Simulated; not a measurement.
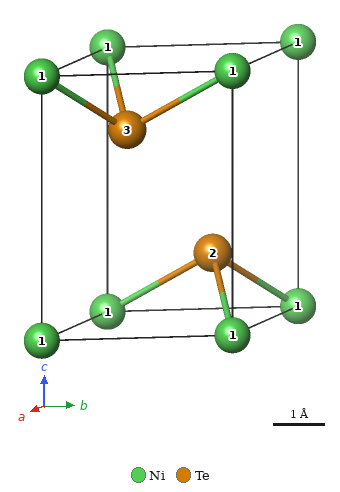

*The structure as given in the input (ball-and-stick view of the cell of the calculation, seen slightly off an axis; atoms are numbered from 1 in the order of the input). An atom can appear more than once, as a periodic image.*

Near neighbours in the periodic cell (some may lie outside the picture): Ni has 6 Te at 2.57 Å; Te has 3 Ni at 2.57 Å.

Run report: NiTe2, single-point calculation

- system: NiTe2 (P-3m1, 3 atoms in the cell)
- method: DFT, r2SCAN, plane waves, PAW, no spin polarisation

The structure was built on a prototype by a generator. The geometry comes from this level: r2scan-rvv10. It belongs to a series of runs on one base structure; here: drawn settings. Figures and captions count atoms from 1; the log counts them from 0 in places.

## What the program printed
```
Engine: dft, aarch64-unknown-linux-gnu
Pseudopotentials: kind: paw
Pseudopotential: Ni, paw, valence charge 18, recommended cutoff 500 eV (meta_gga), Ni.paw
Pseudopotential: Te, paw, valence charge 16, recommended cutoff 500 eV (meta_gga), Te.paw
Functional definition: r2SCAN
  parameter k0 = 0.174
  parameter k1 = 0.065
  parameter a1 = 4.9479
  exchange = r2scan_x(k0 = k0, k1 = k1, a1 = a1)
  correlation = r2scan_c
Crystal: 3 atoms, lattice volume = 67.993 Å³
Basis set: ecut = 500 eV, 1681 PW (Γ), exchange–correlation on 120×120×160 points (64 copies of the dense FFT grid, shifted against one another)
Bands: 30, of which v1, the nominal top of the filled ones, is band 25 counted from 1 (24 counted from 0)
Symmetry: 12 space group operations
Space group: P-3m1 (ITA 164), of the structure as read, at distance tolerance 4.1e-5 Å
k-points: 14 of 72
Non-local potential: Ni, projectors of the file, l = 0: 3, l = 1: 2, l = 2: 3, l = 3: 1
Non-local potential: Te, projectors of the file, l = 0: 2, l = 1: 2, l = 2: 2, l = 3: 2
PAW form: soft (Blöchl's): semilocal exchange-correlation on the pseudo side does not see the compensation charge
PAW frozen core: Ni, regenerated for the run's functional (the file was generated under x = pbe(κ = 0.804, μ = 0.2195149727645171), c = pbe(β = 0.06672455060314922))
PAW frozen core: Te, regenerated for the run's functional (the file was generated under x = pbe(κ = 0.804, μ = 0.2195149727645171), c = pbe(β = 0.06672455060314922))
PAW one-centre angular grid: Ni, 590 points (default); XC on 160 Gauss nodes
PAW one-centre angular grid: Te, 590 points (default); XC on 160 Gauss nodes
Initial density: superposition of atomic densities (neutral atoms: chi_scale 0, normalization atom), corrected by the library's trained network
Initial wavefunctions: pseudopotential atomic-orbital guess
Functional: x = r2scan, c = r2scan; τ floored in thin density (d = 2e-4 eV/Å³)
SCF iter   1: F=—  HF=-19835.479695 eV  |F-HF|=—  |Δ(HF+E_count)|=         —  Δρ=1.43e-2  dr2=1.12e-1  dr2_τ=4.56e-2  ethr=1.77e-3  ⟨swp⟩=7.1  Hψ=1869  notcnv=0
preconditioner: auto → LDOS  [insulator: Δε(μ)=0.212 eV  Ē_g=8.815 eV  σ=0.020 eV  W_gap=0.73  n_scr=22 (ndim 8)  ℏωp=21.1 eV  f_vac=0.014  D(μ)=4.07/eV (n_scr^D=40)  ε∞_Penn≈6.7  β→1.0]
SCF iter   2: F=—  HF=-19835.562502 eV  |F-HF|=—  |Δ(HF+E_count)|=   8.28e-2  Δρ=9.60e-3  dr2=5.94e-2  dr2_τ=3.18e-4  ethr=2.25e-4  ⟨swp⟩=2.6  Hψ=749  notcnv=0  defer=10
SCF iter   3: F=—  HF=-19835.560797 eV  |F-HF|=—  |Δ(HF+E_count)|=   1.70e-3  Δρ=5.01e-3  dr2=1.83e-2  dr2_τ=1.85e-4  ethr=1.19e-4  ⟨swp⟩=3.1  Hψ=739  notcnv=0  defer=10
SCF iter   4: F=—  HF=-19835.559468 eV  |F-HF|=—  |Δ(HF+E_count)|=   1.33e-3  Δρ=2.11e-3  dr2=4.05e-3  dr2_τ=5.37e-5  ethr=3.66e-5  ⟨swp⟩=2.0  Hψ=763  notcnv=0  defer=10
SCF iter   5: F=—  HF=-19835.559102 eV  |F-HF|=—  |Δ(HF+E_count)|=   3.67e-4  Δρ=5.73e-4  dr2=2.54e-4  dr2_τ=1.13e-5  ethr=8.09e-6  ⟨swp⟩=2.0  Hψ=764  notcnv=0  defer=10
SCF iter   6: F=—  HF=-19835.559123 eV  |F-HF|=—  |Δ(HF+E_count)|=   2.14e-5  Δρ=1.99e-4  dr2=2.68e-5  dr2_τ=6.22e-7  ethr=5.09e-7  ⟨swp⟩=2.0  Hψ=703  notcnv=0  defer=10
SCF iter   7: F=—  HF=-19835.559141 eV  |F-HF|=—  |Δ(HF+E_count)|=   1.78e-5  Δρ=2.54e-4  dr2=3.11e-5  dr2_τ=1.06e-7  ethr=5.35e-8  ⟨swp⟩=2.0  Hψ=750  notcnv=0  defer=10
SCF iter   8: F=—  HF=-19835.559143 eV  |F-HF|=—  |Δ(HF+E_count)|=   2.30e-6  Δρ=4.21e-5  dr2=1.36e-6  dr2_τ=4.45e-8  ethr=5.35e-8  ⟨swp⟩=2.0  Hψ=469  notcnv=0  defer=10
SCF iter   9: F=—  HF=-19835.559132 eV  |F-HF|=—  |Δ(HF+E_count)|=   1.15e-5  Δρ=1.91e-5  dr2=3.36e-7  dr2_τ=2.99e-9  ethr=2.72e-9  ⟨swp⟩=2.0  Hψ=558  notcnv=0  defer=10
SCF iter  10: F=—  HF=-19835.559132 eV  |F-HF|=—  |Δ(HF+E_count)|=   1.65e-7  Δρ=3.74e-6  dr2=1.13e-8  dr2_τ=1.11e-10  ethr=6.73e-10  ⟨swp⟩=2.0  Hψ=559  notcnv=0  defer=10
SCF iter  11: F=—  HF=-19835.559132 eV  |F-HF|=—  |Δ(HF+E_count)|=   8.19e-9  Δρ=9.62e-7  dr2=3.75e-10  dr2_τ=2.92e-12  ethr=2.26e-11  ⟨swp⟩=2.0  Hψ=581  notcnv=0  defer=10
SCF iter  12: F=—  HF=-19835.559132 eV  |F-HF|=—  |Δ(HF+E_count)|=  2.22e-10  Δρ=3.51e-7  dr2=5.38e-11  dr2_τ=2.61e-13  ethr=1.00e-12  ⟨swp⟩=2.0  Hψ=604  notcnv=0  defer=10
SCF iter  13: F=-19835.559132 eV  HF=-19835.559132 eV  |F-HF|=1.82e-11  |Δ(HF+E_count)|=  3.64e-12  Δρ=9.54e-8  dr2=4.91e-12  dr2_τ=3.03e-14  ethr=1.00e-12  ⟨swp⟩=6.4  Hψ=1347  notcnv=0
SCF 1 converged in 13 iterations: F = -19835.559132 eV  dr2 = 4.91e-12
  greatest PAW one-centre occupation: 1.001 electrons in one spin orbital (limit 2), on the Ni atom at site 0 (counted from 0), in its partial waves of l = 1
```

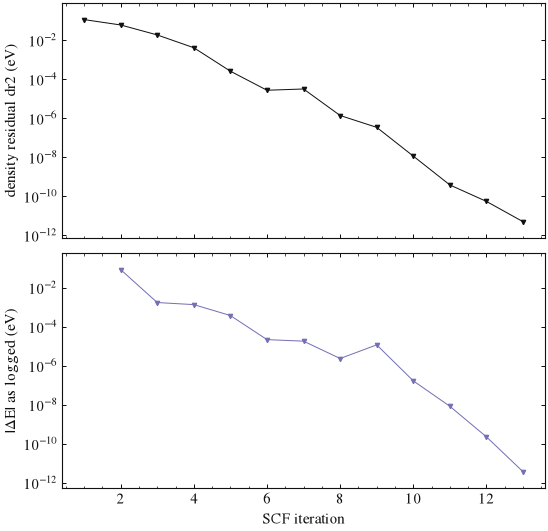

*Convergence of the self-consistent field: density residual dr2 and size of the energy change against the SCF iteration.*

The residual falls almost steadily, with no more than small rises.

```
NSCF: frozen V_eff on 14 k-points
SCF converged after 13 iterations
Free energy (F): -19835.559132 eV
Harris-Foulkes:  -19835.559132 eV  (|F-HF|=1.82e-11)
Internal energy: -19835.554238 eV  (E = F + TS)
E sigma→0 (E₀):  -19835.556685 eV
Entropy (-TS):   -0.004894 eV (-1.631 meV/atom)
Fermi energy:    12.358985 eV
--- Per-component energies (eV) ---
  E_band       = -864.192873
  E_kinetic    = 645.589294
  E_local      = -7091.930293  (includes V_loc(G=0)·N_el)
  E_nonlocal   = 22.416665
  E_hartree    = 3613.845273
  E_xc         = -309.546188
  E_vxc        = -340.875840  (∫ρ·V_xc dr)
  E_paw        = -11020.390627  (= ΣΔE_a)
  E_vpaw       = -1349.303256  (= ΣTr[D̂ρ^β])
  E_aug_tail   = 0.000169  (compensation charges beyond the density's cutoff)
  E_vtau       = 22.220050  (kinetic-family band-sum trace: ∫τ·v_τ [+ j·A + Jᵃ·Aᵃ] dr)
  E_ewald      = -5695.808174
  E_core_change = 0.269642  (= ΣΔE_core)
  E_smearing   = -0.004894  (= −TS)
  E_closure    = -0.000000  (closes the sum)
  Σ components = -19835.559132   (vs F -19835.559132, Δ=0.00e0)
--- Band table (eV; the first three rows and the last of 14) ---
  k-point 0: bands = ["-94.9734", "-53.9241", "-53.9241", "-53.8684", "-25.9208", "-25.9208", "-25.9099", "-25.9072", "-25.9032", "-25.9032", "-25.8968", "-25.8968", "-25.8883", "-25.8883", "-2.1340", "1.4088", "5.8828", "8.4211", "8.4211", "9.8873", "9.8873", "10.3637", "12.4924", "12.4924", "13.2949", "13.2949", "14.6481", "16.4125", "18.4208", "19.0479"]
  k-point 1: bands = ["-94.9734", "-53.9242", "-53.9242", "-53.8684", "-25.9153", "-25.9153", "-25.9104", "-25.9104", "-25.9092", "-25.9078", "-25.8973", "-25.8973", "-25.8862", "-25.8862", "-1.3601", "-0.3344", "8.5249", "8.5249", "8.8272", "9.8710", "9.8710", "10.4998", "11.4236", "11.9770", "11.9770", "13.9855", "13.9855", "17.3340", "17.9984", "17.9984"]
  k-point 2: bands = ["-94.9734", "-53.9243", "-53.9242", "-53.8684", "-25.9217", "-25.9202", "-25.9100", "-25.9078", "-25.9029", "-25.9015", "-25.8956", "-25.8954", "-25.8889", "-25.8869", "-1.8058", "1.4497", "6.2483", "8.1259", "8.4977", "9.5840", "9.7591", "10.1817", "10.8330", "11.4703", "12.5216", "13.9799", "14.2853", "17.1780", "18.6856", "19.4930"]
  k-point 13: bands = ["-94.9734", "-53.9247", "-53.9247", "-53.8683", "-25.9181", "-25.9181", "-25.9136", "-25.9091", "-25.8984", "-25.8984", "-25.8936", "-25.8891", "-25.8891", "-25.8877", "0.7231", "0.7231", "6.5742", "6.5742", "6.7487", "8.2739", "9.6572", "9.6572", "9.9940", "10.2921", "10.2921", "14.4165", "14.4165", "19.5540", "19.5540", "19.8521"]
```

This output came from the following input.

## Input file
```yaml
crystal:
  lattice:
    - [3.8441491735, 0.0, 0.0]
    - [-1.9220745867, 3.3291308402, 0.0]
    - [0.0, 0.0, 5.3128833838]
  atoms:
    - { symbol: Ni, position: [0.0, 0.0, 0.0] }
    - { symbol: Te, position: [0.3333333333, 0.6666666667, 0.2452616589] }
    - { symbol: Te, position: [0.6666666667, 0.3333333333, 0.7547383411] }
kpoints:
  mp_grid: { grid: [6, 6, 2] }
hamiltonian:
  xc: r2scan
scf:
  occupations: { method: fermi_dirac, width: 0.02 }
output:
  optics:
    e_range: [2, 15]
    de: 0.1
    sigma: 0.03
    scissors: 0
    scheme: gaussian
    drude_damping: 0.02
    bands: { spectra_wanted_up_to: 15 }
    kdotp_interpolation: "off"
```

Launch command:
```bash
dft run input.yaml --threads 4 --pin off --max-ram 3686MiB --backend cpu --events-out ev --progress --plain --runs-dir out
```

## Results in brief

- outcome: converged
- space group (tolerance 0.01 Å): P-3m1 (164)
- electrons treated: 50
- free energy: −19835.5591 eV
- Fermi energy: 12.359 eV
- band gap: none (metallic)
- hardware: 4 threads of Arm Neoverse V1, 24 GiB of memory available, shared host
- wall time: 10 s (CPU time 37 s)
- peak memory: 0.53 GiB

## Remarks

Settings chosen away from the usual ones: drawn settings. Notes on the run: the optical spectrum is taken on partly filled bands. The run has no spin polarisation, so a magnetic state may lie lower. The k-point mesh is coarse for a cell of this size, so the results may not be converged.
